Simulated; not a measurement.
## Electronic structure of CH8N2Si3 in real space

The calculation's input:

```
crystal:
  periodic: [false, false, false]
  atoms:
    - {symbol: C, position_ang: [0.887603, 0.220911, -2.471762]}
    - {symbol: N, position_ang: [1.268311, -0.386695, -3.392159]}
    - {symbol: N, position_ang: [-1.396109, 1.663182, -1.113523]}
    - {symbol: Si, position_ang: [0.230212, 1.117795, -0.954947]}
    - {symbol: Si, position_ang: [0.445640, -0.443768, 0.780601]}
    - {symbol: Si, position_ang: [2.540645, -1.492596, 0.628621]}
    - {symbol: H, position_ang: [1.125235, 2.298376, -0.803903]}
    - {symbol: H, position_ang: [-2.156044, 0.990178, -1.079509]}
    - {symbol: H, position_ang: [-1.617250, 2.423142, -1.751557]}
    - {symbol: H, position_ang: [-0.652490, -1.452680, 0.632492]}
    - {symbol: H, position_ang: [0.276305, 0.252318, 2.094826]}
    - {symbol: H, position_ang: [3.613414, -0.452097, 0.619478]}
    - {symbol: H, position_ang: [2.608783, -2.284576, -0.633955]}
    - {symbol: H, position_ang: [2.752949, -2.397166, 1.799017]}
basis:
  gaussian:
    orbitals: def2-SVPD
hamiltonian:
  xc: {name: PBE0}
magnetization:
  spin_polarized: false
  initial_magnetization: 0
output: {forces: true, orbitals: {seedname: orbitals}}
```

Launched as:

```sh
dft run input.yaml --threads 2 --pin off --max-ram 5220MiB --events-out events.jsonl --progress --plain --runs-dir runs
```

Geometry: r2SCAN-D4/def2-SVP.

These are results of isolated molecule in a Gaussian basis; Kohn-Sham density functional theory, functional PBE0, not measurements.

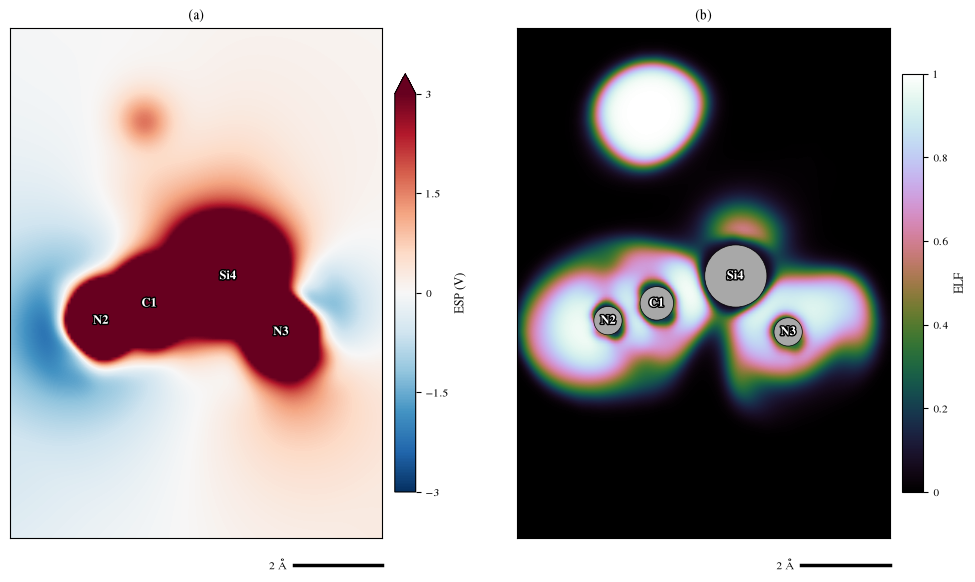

Figure 1. (a) electrostatic potential; (b) electron localisation function on the plane of atoms C1, Si4 and N3. Grey discs cover the atomic cores in the ELF map.

Describe what can be read from this map.

- The section cuts through C, N and Si sites.
- C–N (1.17 Å): the ELF peaks at about 0.85 between the atoms; a short, multiple covalent bond.
- Si–N (1.72 Å): the ELF peaks at about 0.90 between the atoms; a shared but strongly polarised pair.
- C–Si (1.88 Å): the ELF peaks at about 1 between the atoms (localised, covalent bonding).
- The ELF also peaks beside N2 and N3, away from the bonds: lone-pair regions.
- In this plane, outside the dense part of the molecule, the potential is most negative (−2.2 V) near N2.

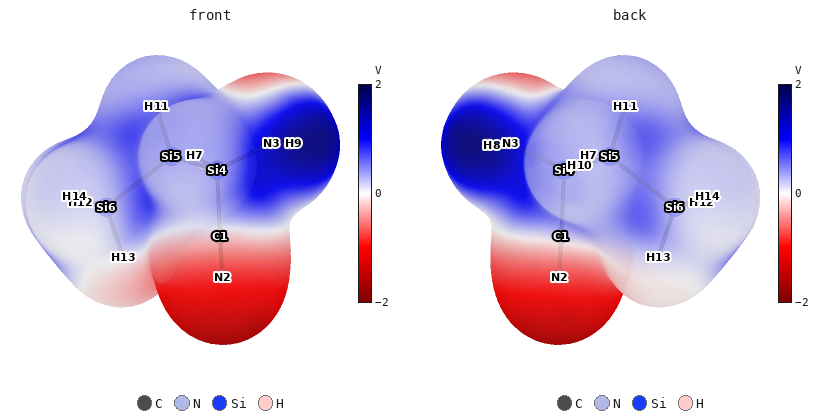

Figure 2. The electrostatic potential painted on the density surface at 0.001 e/bohr³, seen from the front and from behind; red is negative and blue positive.

Describe the electrostatic potential map.

The most negative region (about −1.6 V) lies over N2, the most positive (about +1.7 V) over H8 and H9. N2 is a likely acceptor of a hydrogen bond.

How polar is the molecule by this calculation?

Its dipole moment is 3.47 D.

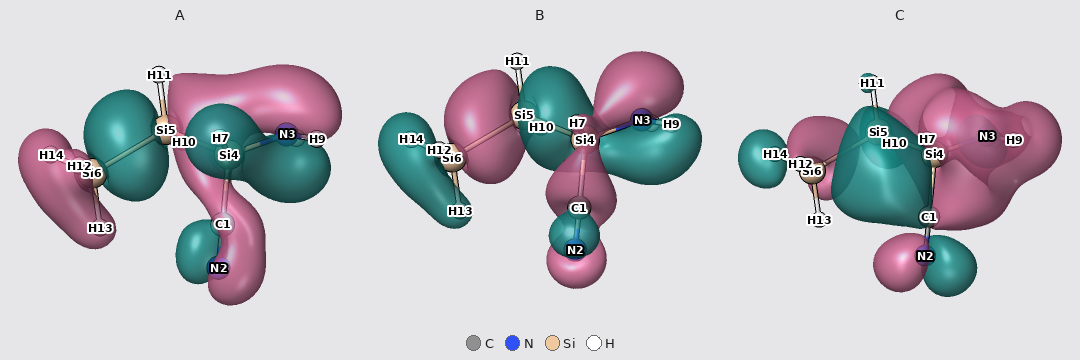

Figure 3. Three frontier orbitals at ±0.05 Å⁻³ᐟ² (teal and pink are the two phases), in no order.

Order the three orbitals by energy and name them.

A is the HOMO−1 (−8.52 eV). Its weight (Hirshfeld) is mainly on N3 (about 35 %), Si5 (about 15 %), Si4 (about 15 %) and Si6 (about 10 %). B is the HOMO (−8.12 eV). Its weight (Hirshfeld) is mainly on N3 (about 35 %), Si5 (about 20 %), Si4 (about 15 %) and Si6 (about 10 %). C is the LUMO (−1.07 eV). By Hirshfeld shares it lies mainly on Si4 (about 25 %), N2 (about 15 %), C1 (about 15 %), Si5 (about 10 %), Si6 (about 10 %) and N3 (about 5 %).

What is the HOMO–LUMO gap?

7.05 eV between the orbital energies.

Timing: the run behind this (14 atoms in its input) needed 8.1 s (wall time) on 2 threads of Intel Xeon Platinum 8375C (Ice Lake). The host was shared, and the program was a development build.
